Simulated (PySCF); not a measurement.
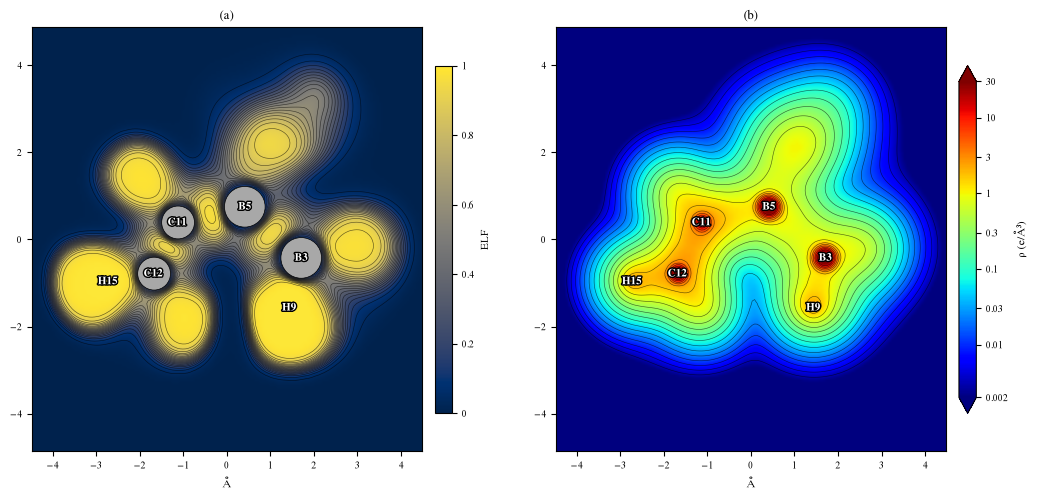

C$_{2}$H$_{12}$B$_{6}$ (nido-B6H10 (vinyl for H, site d on B)). (a) electron localisation function; (b) total electron density on the plane of atoms B5, B3 and H9. Grey discs cover the atomic cores in the ELF map.

Geometry: GFN2-xTB.

Theory: PySCF 2.14.0, PBE0/pcSseg-1, SCF density, gas phase, non-relativistic.

The calculation's input:

```
{"job": {"kind": "nmr", "xc": "PBE0", "basis": "pcSseg-1", "pop": false}, "charge": 0, "multiplicity": 1}
B     -1.683300    -0.722449    -0.151631
B     -1.404263     0.536209     0.947327
B      0.248522     0.883916    -1.337876
B     -0.295780     1.720084     0.297176
B     -0.040341    -0.070524     0.098201
B     -0.713511    -1.782021    -0.940347
H     -2.829072    -0.870836    -0.341746
H     -1.791109     0.489725     2.057349
H      1.362678     1.073108    -1.671133
H      0.327845     2.393428     1.033868
C      1.085099    -0.835465     0.903597
C      2.378188    -0.536526     0.898721
H      0.781451    -1.646680     1.559447
H      2.774729     0.251900     0.280070
H      3.100069    -1.054112     1.512568
H     -0.263826    -2.738031    -0.425339
H     -0.698568    -1.821943    -2.113837
H     -1.607125     1.758697     0.480695
H     -0.220075     2.181346    -0.850263
H     -0.511610     0.790174    -2.236845
```

Command:

```sh
OMP_NUM_THREADS=1 python ens_run.py task.json out
```

### Interpret the plot.

Atoms in the plane: B, H and C.
C–C (1.33 Å): the density is about 2.3 e/Å³ at the midpoint; the ELF peaks at about 0.95 between the atoms; a multiple bond.
C–B (1.58 Å): the density is about 1.3 e/Å³ at the midpoint; the ELF peaks at about 0.95 between the atoms (a covalent bond).
C–H (1.08 Å): ρ at the midpoint is about 2 e/Å³; the ELF climbs to about 1 towards the hydrogen, as it does in any bond to H; a covalent bond by its length.
B–B (1.75 Å): the density is about 0.85 e/Å³ at the midpoint; the ELF peaks at about 0.95 between the atoms (localised, covalent bonding).

The PBE0/pcSseg-1 NMR shielding run behind this (20 atoms in its input) took 36 s of wall time on one thread of Arm Neoverse V2, with a peak memory of 0.89 GiB. The host was shared, so the time is rough.
